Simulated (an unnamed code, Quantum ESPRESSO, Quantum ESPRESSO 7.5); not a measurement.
## STM maps of honeycomb BAs, 1 layer

What would a tunnelling microscope show on honeycomb BAs, 1 layer at either bias?

Calculated with Quantum ESPRESSO 7.5; plane-wave DFT, PBE, GBRV ultrasoft pseudopotentials (geometry and cross-check by the unnamed code with PAW datasets; geometry under PBE).

### Step 1. The starting structure

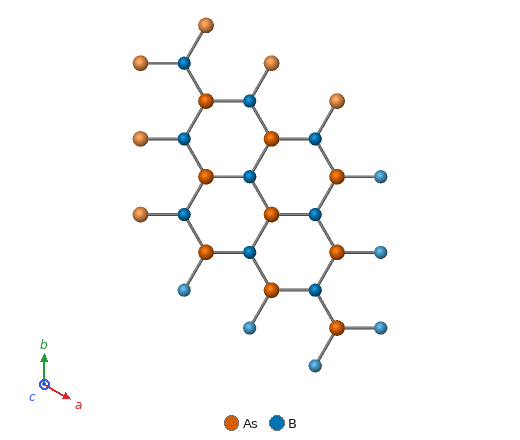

Start, viewed from above; arsenic orange, boron blue. 3×3×1 cells are drawn. Some periodic images of atoms are drawn too.

The cell holds 2 atoms: 1 As and 1 B. Its edges and angles: a = 3.390 Å, b = 3.390 Å, c = 16.000 Å, α = 90.0°, β = 90.0°, γ = 120.0°. It derives from BAs. Vacuum lies along c.

This sheet is a model structure: its symmetry is held, and its stability is not tested here.

### Step 2. Relaxation with the unnamed code

A relaxation in the unnamed code fixes the structure of this slab for the runs on it.

Input file input.yaml:

```yaml
crystal:
  lattice:
    - [3.39, 0.0, 0.0]
    - [-1.695, 2.9358261188, 0.0]
    - [0.0, 0.0, 16.0]
  atoms:
    - { symbol: As, position: [0.6666666667, 0.3333333333, 0.5] }
    - { symbol: B, position: [0.3333333333, 0.6666666667, 0.5] }
kpoints:
  mp_grid: { grid: [12, 12, 1] }
hamiltonian:
  xc: pbe
scf:
  occupations: { method: fermi_dirac, width: 0.05 }
  convergence: { dr2_threshold: 1.0e-08 }
relax:
  f_tol: 0.02
output:
  write_potential: true
  write_density: true
  volumetric_format: npy
```

Started as:

```sh
> dft run input.yaml --threads 2 --pin off --max-ram 4096MiB --backend cpu --events-out ev --progress --plain --runs-dir out
```

Numbers of over 12 decimals in the logs are rounded to 6 here.

Output:

```text
Engine: dft, aarch64-unknown-linux-gnu
Pseudopotentials: kind: paw
Pseudopotential: As, paw, valence charge 15, recommended cutoff 420 eV (normal), As.paw
Pseudopotential: B, paw, valence charge 3, recommended cutoff 420 eV (normal), B.paw
Functional definition: PBE
  parameter kappa = 0.804
  parameter beta = 0.066725
  exchange = pbe_x(kappa = kappa, mu = beta*pi^2/3)
  correlation = pbe_c(beta = beta)
Crystal: 2 atoms, lattice volume = 159.239 Å³
Basis set: ecut = 420 eV, 3149 PW (Γ), exchange–correlation on 48×48×216 points (8 copies of the dense FFT grid, shifted against one another)
Bands: 13, of which v1, the nominal top of the filled ones, is band 9 counted from 1 (8 counted from 0)
Symmetry: 12 space group operations
Space group: P-6m2 (ITA 187), of the structure as read, at distance tolerance 5.4e-5 Å
k-points: 19 of 144 (time reversal used)
Non-local potential: As, projectors of the file, l = 0: 2, l = 1: 2, l = 2: 3, l = 3: 1
Non-local potential: B, projectors of the file, l = 0: 2, l = 1: 2, l = 2: 1
PAW form: soft (Blöchl's): semilocal exchange-correlation on the pseudo side does not see the compensation charge
PAW one-centre angular grid: As, 590 points (default); XC on 64 Gauss nodes
PAW one-centre angular grid: B, 110 points (default); XC on 64 Gauss nodes
Initial density: superposition of atomic densities (neutral atoms: chi_scale 0, normalization atom), corrected by the library's trained network
Initial wavefunctions: pseudopotential atomic-orbital guess
Functional: x = pbe(κ = 0.804, μ = 0.219515), c = pbe(β = 0.066725)
SCF iter   1: F=—  HF=-5011.340225 eV  |F-HF|=—  |Δ(HF+E_count)|=         —  Δρ=1.32e-3  dr2=2.76e-3  ethr=1.77e-3  ⟨swp⟩=6.3  Hψ=1533  notcnv=0
preconditioner: auto → none  [insulator: Δε(μ)=0.729 eV  Ē_g=10.916 eV  σ=0.050 eV  W_gap=1.00  n_scr=8 (ndim 8)  ℏωp=8.3 eV  f_vac=0.734  D(μ)=0.00/eV (n_scr^D=0)  ε∞_Penn≈1.6]
SCF iter   2: F=—  HF=-5011.342283 eV  |F-HF|=—  |Δ(HF+E_count)|=   2.06e-3  Δρ=4.97e-4  dr2=3.46e-4  ethr=1.53e-5  ⟨swp⟩=2.0  Hψ=528  notcnv=0
SCF iter   3: F=—  HF=-5011.342869 eV  |F-HF|=—  |Δ(HF+E_count)|=   5.86e-4  Δρ=2.55e-4  dr2=8.31e-5  ethr=1.92e-6  ⟨swp⟩=2.0  Hψ=379  notcnv=0
SCF iter   4: F=—  HF=-5011.343045 eV  |F-HF|=—  |Δ(HF+E_count)|=   1.76e-4  Δρ=2.32e-5  dr2=6.76e-7  ethr=4.62e-7  ⟨swp⟩=2.0  Hψ=391  notcnv=0
SCF iter   5: F=—  HF=-5011.343046 eV  |F-HF|=—  |Δ(HF+E_count)|=   9.11e-7  Δρ=1.02e-5  dr2=8.08e-8  ethr=3.75e-9  ⟨swp⟩=2.0  Hψ=419  notcnv=0
SCF iter   6: F=-5011.343046 eV  HF=-5011.343046 eV  |F-HF|=2.15e-9  |Δ(HF+E_count)|=   1.15e-7  Δρ=1.60e-6  dr2=4.15e-9  ethr=5.56e-11  ⟨swp⟩=8.9  Hψ=1374  notcnv=0
SCF 1 converged in 6 iterations: F = -5011.343046 eV  dr2 = 4.15e-9
  greatest PAW one-centre occupation: 0.999 electrons in one spin orbital (limit 2), on the As atom at site 0 (counted from 0), in its partial waves of l = 2
relax step   1: F+E_penalty+E_count = -5011.34304615 eV  Δ(F+E_penalty+E_count) = +0.000e0 eV  max|allowed force component| = 7.459e-17 eV/Å  Δτ_max = 0.0000 Å  (6 SCF iters, accepted)
NSCF: frozen V_eff on 19 k-points
the band table was solved once a step of the walk had ended and its energy, with any forces and stress, was formed, with the checks that follow a solve (2285 applications of the Hamiltonian). They found nothing against the state; the energy, forces and stress were not computed again (output.eigenvalues in the input reference)
SCF converged after 6 iterations
Free energy (F): -5011.343046 eV
Harris-Foulkes:  -5011.343046 eV  (|F-HF|=2.15e-9)
Internal energy: -5011.343034 eV  (E = F + TS)
E sigma→0 (E₀):  -5011.343040 eV
Entropy (-TS):   -0.000012 eV (-0.006 meV/atom)
Fermi energy:    -1.845792 eV
--- Per-component energies (eV) ---
  E_band       = -443.435547
  E_kinetic    = 149.078513
  E_local      = -7986.047150  (includes V_loc(G=0)·N_el)
  E_nonlocal   = -657.578180
  E_hartree    = 3969.542597
  E_xc         = -109.616121
  E_vxc        = -115.121401  (∫ρ·V_xc dr)
  E_paw        = -1915.173176  (= ΣΔE_a)
  E_vpaw       = 227.148447  (= ΣTr[D̂ρ^β])
  E_aug_tail   = 0.000005  (compensation charges beyond the density's cutoff)
  E_ewald      = 1538.450478
  E_smearing   = -0.000012  (= −TS)
  E_closure    = 0.000000  (closes the sum)
  Σ components = -5011.343046   (vs F -5011.343046, Δ=0.00e0)
--- Forces (eV/Å), atoms counted from 1 ---
  atom   1  As     0.00000000    -0.00000000     0.00000000
  atom   2  B     -0.00000000     0.00000000     0.00000000
  max |Σ_I F_I| component: 1.47e-16 eV/Å
--- Band table (eV; the first three rows and the last of 19) ---
  k-point 0: bands = [... 5 lower, -16.0197, -6.1217, -3.7644, -3.7644, 1.3630, 1.5281, 2.5088, 2.5753]
  k-point 1: bands = [... 5 lower, -15.9242, -6.0135, -4.3992, -3.9725, 1.5065, 1.6819, 2.6245, 2.8218]
  k-point 2: bands = [... 5 lower, -15.6411, -5.7740, -5.6920, -4.4554, 1.3913, 1.9044, 2.9575, 3.4756]
  k-point 18: bands = [... 5 lower, -13.1520, -10.1034, -8.1845, -2.2267, -1.4649, 4.1954, 4.3504, 6.2368]
--- Relaxed structure (1 steps of the walk, 1 accepted, 0 SCFs on fresh bases) ---
  F+E_penalty+E_count = -5011.34304615 eV   max|allowed force component| = 7.459e-17 eV/Å
  atoms:
    - { symbol: As, position: [0.666667, 0.333333, 0.5] }
    - { symbol: B, position: [0.333333, 0.666667, 0.5] }
```

Elapsed: 2.4 s, on 2 threads of Arm Neoverse V2, shared host; peak memory 0.36 GiB.

The forces vanish from the start, and no atom moves.

Read from the output:

| Quantity | Value |
| --- | --- |
| free energy | -5011.3430 eV |
| Fermi energy | -1.846 eV |
| gap by band count | 0.7618 eV |
| symmetry operations | 12 |

### Step 3. SCF with pw.x

Both faces are alike, so no dipole correction is needed.

Level of this step: plane-wave DFT, PBE, GBRV ultrasoft pseudopotentials (Quantum ESPRESSO 7.5).

Input file scf.in:

```
&control
  prefix = 'scf'
  outdir = './out'
  pseudo_dir = './pseudo'
  calculation = 'scf'
  tprnfor = .true.
/
&system
  ibrav = 0
  nat = 2
  ntyp = 2
  ecutwfc = 40
  ecutrho = 200
  occupations = 'smearing'
  smearing = 'gaussian'
  degauss = 0.01
/
&electrons
  conv_thr = 1e-07
  mixing_beta = 0.4
  electron_maxstep = 120
  mixing_mode = 'local-TF'
/
ATOMIC_SPECIES
  As  74.9216  as_pbe_v1.uspp.F.UPF
  B   10.8100  b_pbe_v1.4.uspp.F.UPF
CELL_PARAMETERS angstrom
  3.38999999998311 0.00000000000000 0.00000000000000
  -1.69499999999156 2.93582611881462 0.00000000000000
  0.00000000000000 0.00000000000000 16.00000000000000
ATOMIC_POSITIONS crystal
  As  0.666666666667 0.333333333333 0.500000000000
  B   0.333333333333 0.666666666667 0.500000000000
K_POINTS automatic
  12 12 1 0 0 0
```

Started as:

```sh
> OMP_NUM_THREADS=1 mpirun -n 2 pw.x -nk 2 -in scf.in > scf.out
```

Output:

```text
Program PWSCF v.7.5 starts
[citation notice left out]

     Parallel version (MPI & OpenMP), running on       2 processor cores
     Number of MPI processes:                 2
     Threads/MPI process:                     1

     MPI processes distributed on     1 nodes
[...]
Current dimensions of program PWSCF are:
     Max number of different atomic species (ntypx) = 10
     Max number of k-points (npk) =  40000
     Max angular momentum in pseudopotentials (lmaxx) =  4
     Message from routine setup:
     using ibrav=0 with symmetry is DISCOURAGED, use correct ibrav instead

     K-points division:     npool     =       2
     Subspace diagonalization in iterative solution of the eigenvalue problem:
     a serial algorithm will be used

     G-vector sticks info
     --------------------
     sticks:   dense  smooth     PW     G-vecs:    dense   smooth      PW
     Sum         559     451    139                51323    36679    6169

     Using Slab Decomposition

     bravais-lattice index     =            0
     lattice parameter (alat)  =       6.4062  a.u.
     unit-cell volume          =    1074.5994 (a.u.)^3
     number of atoms/cell      =            2
     number of atomic types    =            2
     number of electrons       =         8.00
     number of Kohn-Sham states=            8
     kinetic-energy cutoff     =      40.0000  Ry
     charge density cutoff     =     200.0000  Ry
     scf convergence threshold =      1.0E-07
     mixing beta               =       0.4000
     number of iterations used =            8  local-TF  mixing
     Exchange-correlation=  SLA  PW   PBX  PBC
                           (   1   4   3   4   0   0   0)

     celldm(1)=   6.406172  celldm(2)=   0.000000  celldm(3)=   0.000000
     celldm(4)=   0.000000  celldm(5)=   0.000000  celldm(6)=   0.000000

     crystal axes: (cart. coord. in units of alat)
               a(1) = (   1.000000   0.000000   0.000000 )
               a(2) = (  -0.500000   0.866025   0.000000 )
               a(3) = (   0.000000   0.000000   4.719764 )

     reciprocal axes: (cart. coord. in units 2 pi/alat)
               b(1) = (  1.000000  0.577350 -0.000000 )
               b(2) = (  0.000000  1.154701  0.000000 )
               b(3) = (  0.000000 -0.000000  0.211875 )

     PseudoPot. # 1 for As read from file:
     ./pseudo/as_pbe_v1.uspp.F.UPF
     Pseudo is Ultrasoft + core correction, Zval =  5.0
     Generated by new atomic code, or converted to UPF format
     Using radial grid of  875 points,  6 beta functions with:
                l(1) =   0
                l(2) =   0
                l(3) =   1
                l(4) =   1
                l(5) =   2
                l(6) =   2
     Q(r) pseudized with  8 coefficients,  rinner =    1.300   1.300   1.300
                                                       1.300   1.300

     PseudoPot. # 2 for B  read from file:
     ./pseudo/b_pbe_v1.4.uspp.F.UPF
     Pseudo is Ultrasoft + core correction, Zval =  3.0
     Generated by new atomic code, or converted to UPF format
     Using radial grid of  781 points,  4 beta functions with:
                l(1) =   0
                l(2) =   0
                l(3) =   1
                l(4) =   1
     Q(r) pseudized with  8 coefficients,  rinner =    1.100   1.100   1.100

     atomic species   valence    mass     pseudopotential
     As                5.00    74.92160     As( 1.00)
     B                 3.00    10.81000     B ( 1.00)

     12 Sym. Ops. (no inversion) found

   Cartesian axes

     site n.     atom                  positions (alat units)
         1        As     tau(   1) = (   0.5000000   0.2886751   2.3598820  )
         2        B      tau(   2) = (  -0.0000000   0.5773503   2.3598820  )

     number of k points=    19  Gaussian smearing, width (Ry)=  0.0100
                       cart. coord. in units 2pi/alat
        k(    1) = (   0.0000000   0.0000000   0.0000000), wk =   0.0138889
        k(    2) = (   0.0000000   0.0962250   0.0000000), wk =   0.0833333
        k(    3) = (   0.0000000   0.1924501   0.0000000), wk =   0.0833333
        k(    4) = (   0.0000000   0.2886751   0.0000000), wk =   0.0833333
        k(    5) = (   0.0000000   0.3849002   0.0000000), wk =   0.0833333
        k(    6) = (   0.0000000   0.4811252   0.0000000), wk =   0.0833333
        k(    7) = (   0.0000000  -0.5773503   0.0000000), wk =   0.0416667
        k(    8) = (   0.0833333   0.1443376   0.0000000), wk =   0.0833333
        k(    9) = (   0.0833333   0.2405626   0.0000000), wk =   0.1666667
        k(   10) = (   0.0833333   0.3367877   0.0000000), wk =   0.1666667
[...]
k(   19) = (   0.3333333   0.5773503   0.0000000), wk =   0.0277778

     Dense  grid:    51323 G-vectors     FFT dimensions: (  30,  30, 144)

     Smooth grid:    36679 G-vectors     FFT dimensions: (  25,  25, 125)

     Initial potential from superposition of free atoms

     starting charge       7.9995, renormalised to       8.0000

     negative rho (up, down):  7.059E-05 0.000E+00
     Starting wfcs are    8 randomized atomic wfcs

     Self-consistent Calculation

     iteration #  1     ecut=    40.00 Ry     beta= 0.40
     Davidson diagonalization with overlap
     ethr =  1.00E-02,  avg # of iterations =  5.4

     negative rho (up, down):  4.732E-08 0.000E+00

     total energy              =     -46.61922497 Ry
     estimated scf accuracy    <       0.16123271 Ry

     iteration #  2     ecut=    40.00 Ry     beta= 0.40
[...]
total energy              =     -46.60936301 Ry
     estimated scf accuracy    <       0.05178914 Ry

     iteration #  3     ecut=    40.00 Ry     beta= 0.40
[...]
total energy              =     -46.60995628 Ry
     estimated scf accuracy    <       0.01075645 Ry

     iteration #  4     ecut=    40.00 Ry     beta= 0.40
[...]
total energy              =     -46.60969025 Ry
     estimated scf accuracy    <       0.00250749 Ry

     iteration #  5     ecut=    40.00 Ry     beta= 0.40
[...]
total energy              =     -46.60949774 Ry
     estimated scf accuracy    <       0.00288523 Ry

     iteration #  6     ecut=    40.00 Ry     beta= 0.40
[...]
negative rho (up, down):  7.727E-05 0.000E+00

[...]
total energy              =     -46.61017917 Ry
     estimated scf accuracy    <       0.00064186 Ry

     iteration #  7     ecut=    40.00 Ry     beta= 0.40
[...]
negative rho (up, down):  1.592E-03 0.000E+00

[...]
total energy              =     -46.60970544 Ry
     estimated scf accuracy    <       0.00119379 Ry

     iteration #  8     ecut=    40.00 Ry     beta= 0.40
[...]
negative rho (up, down):  8.169E-04 0.000E+00

[...]
total energy              =     -46.61002758 Ry
     estimated scf accuracy    <       0.00026955 Ry

     iteration #  9     ecut=    40.00 Ry     beta= 0.40
[...]
negative rho (up, down):  5.850E-04 0.000E+00

[...]
total energy              =     -46.61007808 Ry
     estimated scf accuracy    <       0.00001040 Ry

     iteration # 10     ecut=    40.00 Ry     beta= 0.40
[...]
c_bands:  2 eigenvalues not converged
     c_bands:  1 eigenvalues not converged
     c_bands:  1 eigenvalues not converged
[...]
negative rho (up, down):  1.902E-04 0.000E+00

[...]
total energy              =     -46.61008194 Ry
     estimated scf accuracy    <       0.00000831 Ry

     iteration # 11     ecut=    40.00 Ry     beta= 0.40
[...]
c_bands:  2 eigenvalues not converged
[...]
negative rho (up, down):  1.681E-04 0.000E+00

[...]
total energy              =     -46.61008170 Ry
     estimated scf accuracy    <       0.00000210 Ry

     iteration # 12     ecut=    40.00 Ry     beta= 0.40
[...]
c_bands:  1 eigenvalues not converged
[...]
negative rho (up, down):  1.707E-04 0.000E+00

[...]
End of self-consistent calculation

          k = 0.0000 0.0000 0.0000 (  4621 PWs)   bands (ev):

   -16.4487  -6.5439  -4.2096  -4.2096   0.9581   1.1288   2.1434   2.1434

          k = 0.0000 0.0962 0.0000 (  4599 PWs)   bands (ev):

   -16.3531  -6.4358  -4.8413  -4.4168   1.0904   1.2728   2.2024   2.4078

          k = 0.0000 0.1925 0.0000 (  4623 PWs)   bands (ev):

   -16.0695  -6.2126  -6.1146  -4.8974   0.9718   1.4807   2.5378   2.9362

          k = 0.0000 0.2887 0.0000 (  4621 PWs)   bands (ev):

   -15.6113  -7.7489  -5.5911  -5.4257   0.5297   2.0450   2.0599   3.1794

          k = 0.0000 0.3849 0.0000 (  4603 PWs)   bands (ev):

   -15.0145  -9.1934  -5.8636  -4.8949   0.1471   0.6496   2.8693   3.9733

          k = 0.0000 0.4811 0.0000 (  4576 PWs)   bands (ev):

   -14.3899 -10.3500  -6.1451  -4.1217  -0.5918  -0.0992   3.8867   4.9768

[...]
the Fermi energy is    -2.2630 ev

!    total energy              =     -46.61008227 Ry
     estimated scf accuracy    <          4.8E-09 Ry
     smearing contrib. (-TS)   =      -0.00000007 Ry
     internal energy E=F+TS    =     -46.61008220 Ry

     The total energy is F=E-TS. E is the sum of the following terms:
     one-electron contribution =     -81.73134104 Ry
     hartree contribution      =      42.16130804 Ry
     xc contribution           =     -34.47200007 Ry
     ewald contribution        =      27.43195088 Ry

     convergence has been achieved in  12 iterations

     negative rho (up, down):  1.707E-04 0.000E+00

     Forces acting on atoms (cartesian axes, Ry/au):

     atom    1 type  1   force =     0.00000000    0.00000000    0.00000000
     atom    2 type  2   force =     0.00000000    0.00000000    0.00000000

     Total force =     0.000000     Total SCF correction =     0.000000

[...]
=------------------------------------------------------------------------------=
   JOB DONE.
=------------------------------------------------------------------------------=
```

Read from the output:

```
free energy  : -634.1625 eV
Fermi energy : -2.263 eV
```

Routines nest. By routine:

```
  routine  calls
    PWSCF      1
electrons      1
  c_bands     12
  cegterg    120
    h_psi    797
     fftw   6976
 vloc_psi    797
 sum_band     12
  mix_rho     12
     newd     13
     ffts   1092
 init_run      1
 v_of_rho     13
   calbec    957
```

### Step 4. Potential by pp.x

The electrostatic potential (plot_num = 11) is written and averaged over planes.

Input file pot.in:

```
&inputpp
  prefix = 'scf'
  outdir = './out'
  filplot = 'pot.dat'
  plot_num = 11
/
```

Started as:

```sh
> OMP_NUM_THREADS=1 mpirun -n 2 pp.x -in pot.in > pot.out
```

Output:

```text
[banner, memory and clock lines left out]
Program POST-PROC v.7.5 starts

          URL

     ./out/scf.save/

     IMPORTANT: XC functional enforced from input :
     Exchange-correlation= PBE
                           (   1   4   3   4   0   0   0)
     Any further DFT definition will be discarded
     Please, verify this is what you really want

     negative rho (up, down):  1.707E-04 0.000E+00

     Calling punch_plot, plot_num =  11
     Writing data to file  pot.dat
     Message from routine chdens:
     namelist plot not found or invalid, exiting
```

This step gave:

```
slope of the potential above                                          : 5.43e-5 eV/Å
upper vacuum line continued to the top atoms, over the Fermi level    : 4.530 eV
slope of the potential below                                          : -1.45e-5 eV/Å
lower vacuum line continued to the bottom atoms, over the Fermi level : 4.530 eV
vacuum level at the upper face over a Fermi level inside the gap      : 4.530 eV
vacuum level at the lower face over a Fermi level inside the gap      : 4.530 eV
```

Electrostatic potential energy of an electron; zero at the Fermi level, which the smearing puts inside the gap. The potential energy, planar mean by z:

```
z (Å)  potential energy, planar mean (eV)
    0                                4.53
    2                                4.53
    4                                4.53
    6                                4.32
    8                                20.7
   10                                4.32
   12                                4.53
   14                                4.53
```

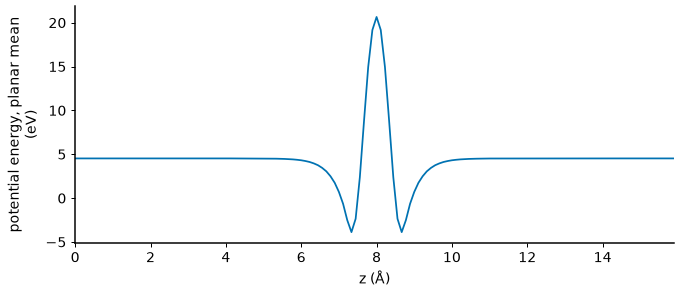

Potential energy, planar mean against z.

The vacuum is flat to 0.1 meV/Å, so its level is well defined. Inside the slab the curve depends on the local part of the pseudopotentials; only the vacuum level has a meaning of its own.

(Part 1 of 3 ends here.)

[Logs are printed without paths, hosts, clocks, repeated set-up lines and the standing remarks that a program may print on its own settings, such as how far it seeks lower states.]

[Hosts, paths, dates, database ids (printed as entryN), source tags and the programs' standing remarks are cut or masked in the printed files.]

[Maps of the electrostatic potential energy from the unnamed code leave out the sawtooth potential of an applied field or a dipole correction, so their vacuum need not be flat; planar profiles and work functions include it.]
